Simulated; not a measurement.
## LaGaS3 (model cell, started as cubic perovskite with Ga in the octahedra), mode at Γ of 43.1i cm⁻¹, pattern of space group no. 9: energy from the parent against largest atomic shift, fitted and tested on a withheld row

System: LaGaS3 (model cell, started as cubic perovskite with Ga in the octahedra), mode at Γ of 43.1i cm⁻¹, pattern of space group no. 9, 2 La, 2 Ga and 6 S in the cell. Cell as run: a = 6.420, b = 6.420, c = 6.420 Å, angles 64.5, 64.5, 64.5°, 10 atoms. From the study “LaGaS3 in R-3c, a phase reached by a soft mode: following an unstable mode”.

Method: DFT PBEsol, scalar-relativistic, plane waves, PAW; PAW set soft_1. Settings shared by all rows: cutoff 420 eV. How so shallow a well moves with the k mesh was not tested. Each path keeps the symmetry of its pattern, so a lower phase may lie along a pattern not tried. Spin-orbit coupling is left out, which can matter for the heavy elements here. The starting cell was built on a prototype and not taken from a measurement, so the phase need not exist.

Computed values, one withheld:

```tsv
largest atomic shift (Å)	energy from the parent (meV/atom)
0	0.00
0.04	-0.06
0.08	?
0.14	-0.42
0.22	-0.06
0.32	3.55
0.45	19.54
```

Fit the rows given and predict the energy from the parent at largest atomic shift = 0.08 Å.

**Law.** Measured from the parent, where it is zero, the energy is expanded in even powers of the amplitude, as for a mode whose two signs are alike. In symbols, E = c2 u² + c4 u⁴ + c6 u⁶, with energy from the parent in meV/atom.

**Fit.** Least squares on 5 rows gives c2 = -35.1187, c4 = 713.968 and c6 = -316.203.

```tsv
largest atomic shift (Å)	computed	fit	computed − fit
0.04	-0.06	-0.054	-0.006
0.14	-0.42	-0.416	-0.004
0.22	-0.06	-0.063	0.003
0.32	3.55	3.551	-0.001
0.45	19.54	19.540	0.000
```

The quadratic term is negative, so the parent is unstable along this mode; the fit's minimum lies at u = 0.158 Å, 0.437 meV/atom down.

**Prediction.** At largest atomic shift = 0.08 Å the law predicts -0.196 meV/atom. The computed value is -0.20 meV/atom, within one unit of its last digit of the prediction. The row lies between fitted rows, so this is an interpolation. The miss is of the size of the rounding of the printed values.

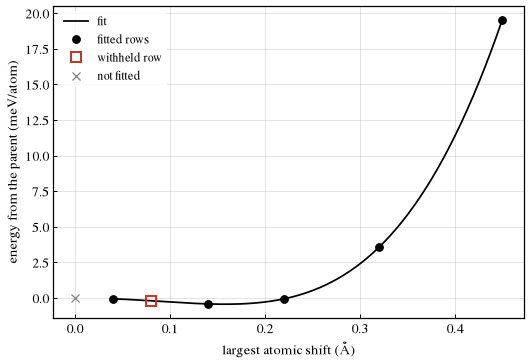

The rows, the fitted law and the withheld row.

Measured cost of this study's runs, whether or not they are used above (PBEsol, LaGaS3, cutoff 420 eV), all on 8 threads of Arm Neoverse V1, shared host:

| run | atoms | k-mesh | q-mesh | runs | wall time |
| --- | --- | --- | --- | --- | --- |
| SCF | 5 | 4×4×4 | – | 1 | 0.73 s |
| cell relaxation | 5 | 8×8×8 | – | 3 | 2.5 to 5.4 s each |
| SCF | 5 | 8×8×8 | – | 1 | 1.3 s |
| DFPT phonons | 5 | 8×8×8 | – | 1 | 30 s |
| DFPT phonons | 5 | 8×8×8 | 4×4×4 | 1 | 11 min |
| SCF | 10 | 8×8×8 | – | 24 | 3.9 to 14 s each |
| cell relaxation | 10 | 8×8×8 | – | 4 | 28 to 92 s each |
| DFPT phonons | 10 | 8×8×8 | – | 1 | 16 min |
| cell relaxation | 10 | 6×6×6 | – | 2 | 10 to 23 s each |
| DFPT phonons | 10 | 6×6×6 | – | 2 | 5.7 to 10 min each |
| SCF | 20 | 6×6×6 | – | 8 | 13 to 18 s each |
| cell relaxation | 20 | 6×6×6 | – | 1 | 2.4 min |
| SCF | 10 | 6×6×6 | – | 7 | 5.3 to 15 s each |

[Logs are printed without paths, hosts, clocks, repeated set-up lines and the standing remarks that a program may print on its own settings, such as how far it seeks lower states.]

[Hosts, paths, dates, database ids (printed as entryN), source tags and the programs' standing remarks are cut or masked in the printed files.]
